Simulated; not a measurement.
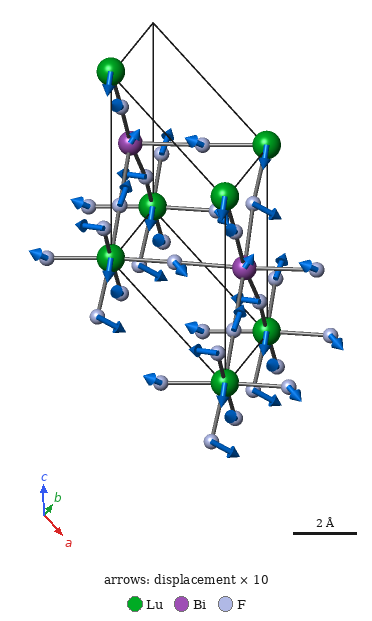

This is a relaxation of a crystal of LuBiF$_{6}$ (built on the KCrF6-148 type type). The starting structure is drawn; blue arrows show the displacements (the part carried along by the change of the cell is left out), 10 times their true length.

A ball-and-stick model of the cell of the calculation, reduced to other axes, seen slightly off an axis. Lengths and directions refer to the drawn axes.

Case: shaken.

All numbers below come from DFT, PBEsol, plane waves, PAW. Settings: plane-wave cutoff 420 eV; k-point mesh 4 × 4 × 4; occupations fermi dirac; smearing width 0.05 eV; no spin polarisation; cell and atoms relaxed; force threshold 0.01 eV/Å; at most 120 steps.

### Describe the change and its energy.

Over 5 accepted moves (7 points after the start) the energy falls by 0.341 eV per cell of the calculation. The largest force component goes from 1.6 to 0.00041 eV/Å. The pressure goes from −0.85 to −0.01 GPa. At 2 points the geometry stayed and the basis and grid were re-selected for the new cell (energy shift of 10.5 meV per cell of the calculation at most each time). The largest move relative to the cell is that of an F atom, 0.12 Å roughly along [−2 0 −1]. By element the largest moves are F 0.12 Å, Lu 0.08 Å, Bi 0.06 Å. Cell: a 6.227 → 6.204 Å (−0.4 %), b 6.241 → 6.208 Å (−0.5 %), c 6.247 → 6.208 Å (−0.6 %), β 119.3° → 120.0°. Volume −2.5 %. Near-neighbour distances that change, for instance: F–Lu 1.959 → 2.129 Å, Bi–F 2.376 → 2.261 Å, F–Lu 2.240 → 2.129 Å, F–Lu 2.206 → 2.129 Å. Bond angles that change, for instance: Lu–F–Bi 172.5° → 179.2°, F–Lu–F 95.4° → 90.0°, F–Bi–F 174.8° → 180.0°. Within 0.06 Å the space group is P1 at the start and Fm-3m at the end; at a tighter tolerance small leftover displacements or strains of the cell lower it.

The PBEsol relaxation behind this (8 atoms in its input) took 74 s of wall time on 4 threads of Arm Neoverse V2, with a peak memory of 0.66 GiB. Launch command: `dft run input.yaml --threads 4 --pin off --max-ram 4608MiB --backend cpu --events-out ev --progress --plain --runs-dir out`. The host was shared, and the program was a development build.
